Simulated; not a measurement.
# CH2ClFOSi: what the fields show

```yaml
atoms:
  - { symbol: F, position_ang: [-1.1471, -1.5622, 1.2483] }
  - { symbol: Si, position_ang: [-0.2420, -0.2686, 0.8399] }
  - { symbol: O, position_ang: [1.0637, -0.5909, -0.2118] }
  - { symbol: C, position_ang: [0.0805, 0.2134, -0.8871] }
  - { symbol: Cl, position_ang: [0.6403, 1.8454, -1.3012] }
  - { symbol: H, position_ang: [0.0246, 0.5570, 2.0528] }
  - { symbol: H, position_ang: [-0.3588, -0.2622, -1.7866] }
```

All numbers below come from RKS LDA/cc-pVDZ.

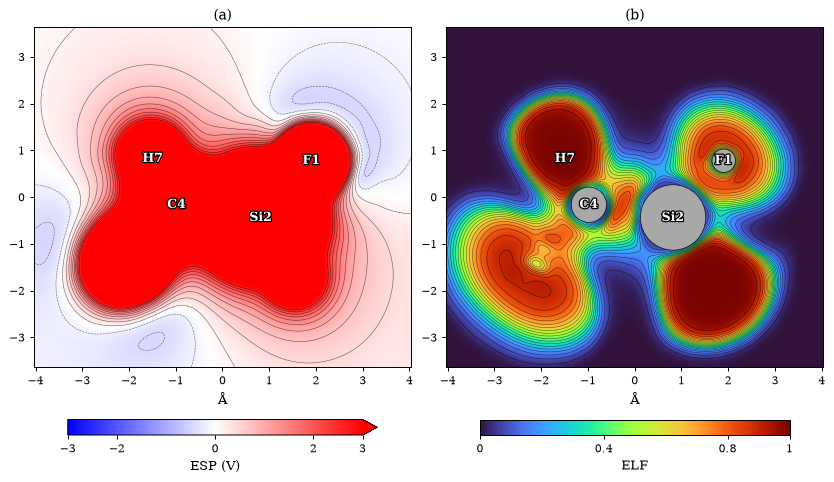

Figure 1. (a) electrostatic potential; (b) electron localisation function on the plane of atoms Si2, C4 and H7. Grey discs cover the atomic cores in the ELF map.

### Interpret the plot.

- The section cuts through F, Si, C and H sites.
- Si–F (1.63 Å): the ELF peaks at about 0.80 in the valence shell of F, 0.6 Å from its nucleus, and is about 0.50 at the midpoint.
- C–Si (1.82 Å): the ELF peaks at about 0.85 between the atoms, as expected for a covalent bond.
- C–H (1.11 Å): the ELF climbs to about 1 towards the hydrogen, as it does in any bond to H (a covalent bond by its length).
- The ELF also peaks beside Cl5 and F1, away from the bonds: lone-pair regions.
- In this plane, outside the dense part of the molecule, the potential is most negative (−0.5 V) near F1.

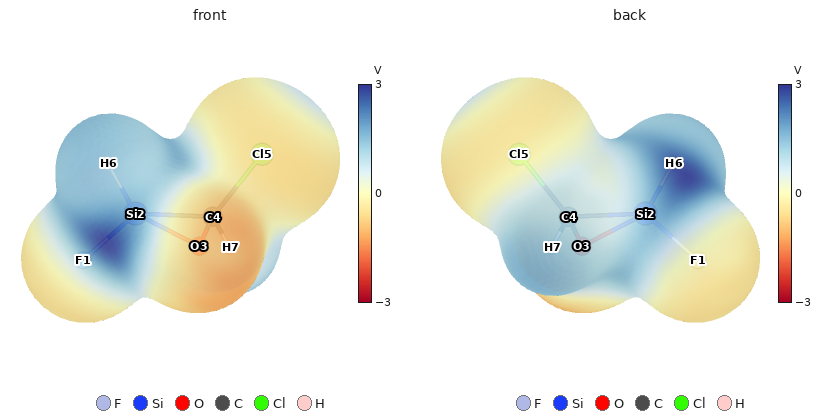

Figure 2. The molecular electrostatic potential painted on the density surface at 0.004 e/bohr³, seen from the front and from behind; red is negative and blue positive.

### Which sites attract a positive test charge, and which a negative one?

A positive charge is drawn to the negative regions and a negative charge to the positive ones. The most negative region (about −1.2 V) lies over O3, the most positive (about +2.8 V) over Si2. Cl5 shows a σ-hole: about +0.7 V at the tip opposite its bond, against about −0.4 V on its flanks. O3 is a likely acceptor of a hydrogen bond.

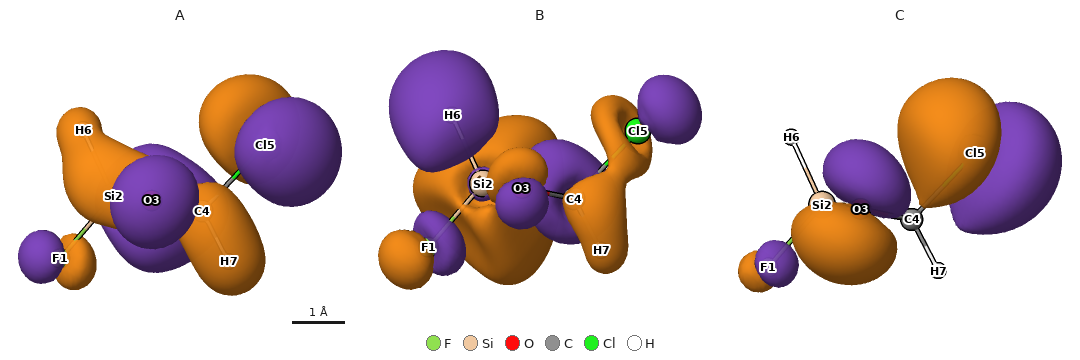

Figure 3. Three frontier orbitals at ±0.08 Å⁻³ᐟ² (orange and purple are the two phases), in no order.

### Order the three orbitals by energy and name them.

C is the HOMO−1 (−7.52 eV). Its weight (Hirshfeld) is mainly on Cl5 (about 55 %) and O3 (about 35 %). A is the HOMO (−6.43 eV). It lies mainly on Cl5 (about 35 %), C4 (about 20 %), Si2 (about 20 %) and O3 (about 20 %). B is the LUMO (−1.64 eV). Its weight (Hirshfeld) is mainly on Si2 (about 50 %), C4 (about 15 %), F1 (about 10 %), H6 (about 10 %) and Cl5 (about 5 %).

### What is the HOMO–LUMO gap?

4.79 eV between the orbital energies.

Run time: the LDA/cc-pVDZ relaxation behind this (7 atoms in its input) took 11 s of wall time on 2 threads of Arm Neoverse V1, with a peak memory of 0.17 GiB. The command was `dft run input.yaml --threads 2 --pin off --max-ram 3072MiB --backend cpu --events-out ev --progress --plain --runs-dir out`. The host was shared, so the time is rough. The program was a development build.
